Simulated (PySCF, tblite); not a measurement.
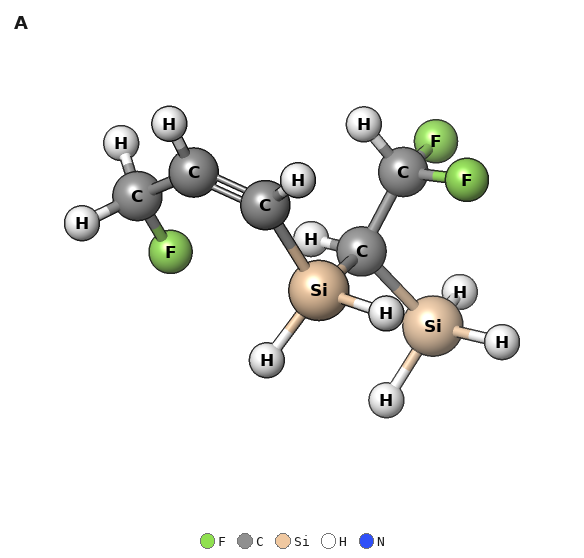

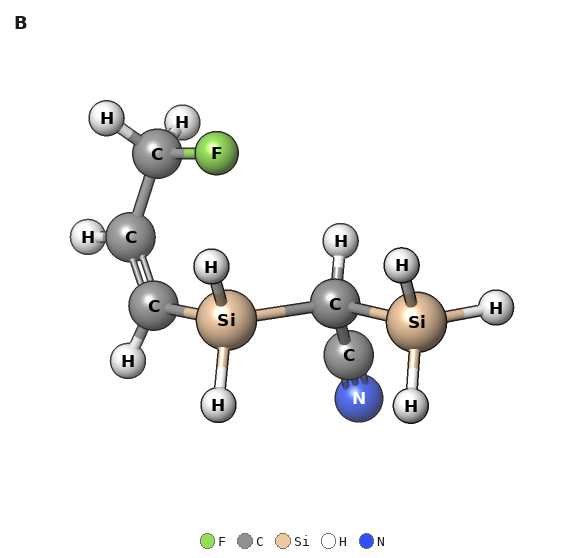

Two related species, optimised with GFN2-xTB; properties computed with PySCF 2.14.0. Both: charge 0, singlet.

> Identify both.

A is C5H11F3Si2 (FC/C=C\[SiH2][C@H]([SiH3])C(F)F), B is C5H10FNSi2 (N#C[C@H]([SiH3])[SiH2]/C=C\CF).

Compare them. With PBE0/pcSseg-1: dipole moment (D), HOMO–LUMO gap (eV), HOMO energy (Kohn–Sham orbital) (eV).

| quantity | A | B |
| --- | --- | --- |
| dipole moment (D) | 4.11 | 4.40 |
| HOMO–LUMO gap (eV) | 7.17 | 7.07 |
| HOMO energy (Kohn–Sham orbital) (eV) | −7.97 | −7.99 |

Each is one conformer, and GFN2-xTB frequency runs at these geometries show minima.

The geometry is semi-empirical. Around Si such bond lengths and angles can be off by a tenth of an ångström or more and by several degrees, and values that hang on the shape move with them.
